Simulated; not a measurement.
# Electron bands of TiSi₂N₄ monolayer

TiSi₂N₄ monolayer, with a = 2.921 Å in the plane. The plot shows bands taken from a PBE calculation by the program (a plane-wave cutoff of 420 eV and 18 × 18 × 1 k-points). Zero is the top of the valence band.

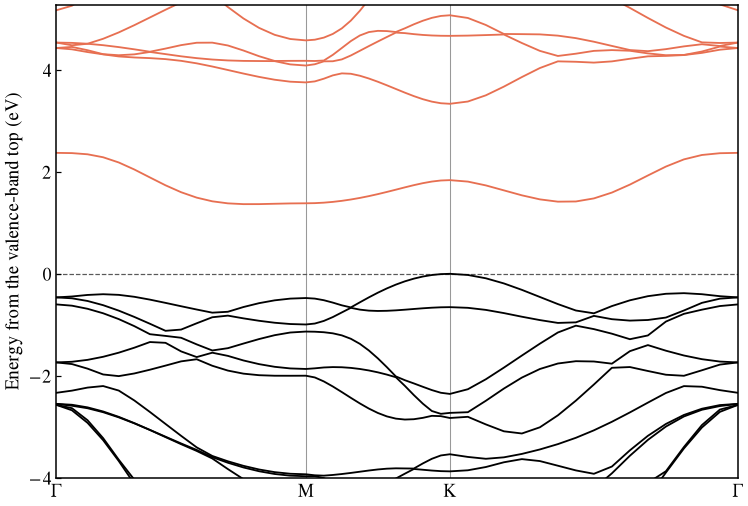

## Questions

1. Where on the path is the highest filled state?
2. Where is the bottom of the conduction band?
3. Is the gap on this path direct, and how large is it?

## Answers

1. At K.
2. Between M and Γ (about 25 % of the way from M).
3. Indirect, 1.37 eV; the smallest vertical gap is 1.82 eV.

Gaps from PBE tend to fall short of measured ones, often by a third or more.

The run (SCF, bands and DOS, PBE-D3(BJ), TiSi2N4, 7 atoms, k-mesh 18×18×1, cutoff 420 eV) took 40 s on 2 threads of Intel Xeon 6975P-C (Granite Rapids), shared host.
